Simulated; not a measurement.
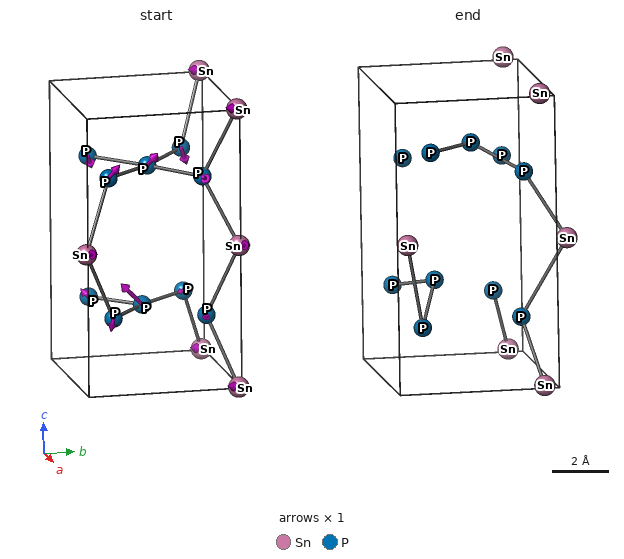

The structure of crystalline SnP$_{5}$ (a generated structure, set up in P1) (coarse preliminary run) before (left) and after (right) a relaxation, at one scale. The purple arrows give the displacements (the part carried along by the change of the cell is left out), at their true length.

The picture is a ball-and-stick view of the cell of the calculation, seen slightly off an axis.

These are results of DFT PBE, scalar-relativistic, plane waves, PAW, not measurements. (plane-wave cutoff 420 eV; k-point mesh 4 × 4 × 2; occupations gaussian; smearing width 0.2 eV; no spin polarisation; cell and atoms relaxed; force threshold 0.025 eV/Å; at most 60 steps)

Summarise the run.

The run was cut off at its time limit before the relaxation converged, so the last structure is only a point on the way. The energy falls by 153 meV per atom in 9 geometry steps. Largest force component: 1.7 eV/Å at the start, 0.61 eV/Å at the end. Pressure: 2.30 GPa at the start and −0.04 GPa at the end. The largest move relative to the cell is that of a P atom, 1.27 Å along [1 −3 2]. Largest moves by element: P 1.27 Å, Sn 0.58 Å. The drawn cell changes as follows: a 5.675 → 5.550 Å (−2.2 %), b 5.640 → 5.882 Å (+4.3 %), c 10.245 → 10.779 Å (+5.2 %), α 89.9° → 91.3°, β 91.8° → 90.9°; the volume changes by +7.3 %. Near-neighbour distances that change, for instance: P–Sn 3.117 → 4.004 Å, P–P 2.410 → 3.250 Å, P–P 2.488 → 3.320 Å, P–P 2.503 → 3.305 Å. Among the angles between lasting bonds that change: Sn–P–P 122.1° → 150.7°, P–P–P 132.7° → 105.6°, P–P–P 92.6° → 116.3°. The space group stays P1 (No. 1).

Time and hardware: the PBE cell relaxation behind this (12 atoms in its input) was stopped at its time limit after 9.4 min of wall time on one thread of Intel Xeon at 2.5 GHz (Skylake/Cascade Lake), with a peak memory of 0.62 GiB. Command: `dft run input.yaml --threads 1 --pin off --max-ram 2560MiB --backend cpu --events-out ev --progress --plain --runs-dir out`. The host was shared, so the time is rough. The program was a development build.
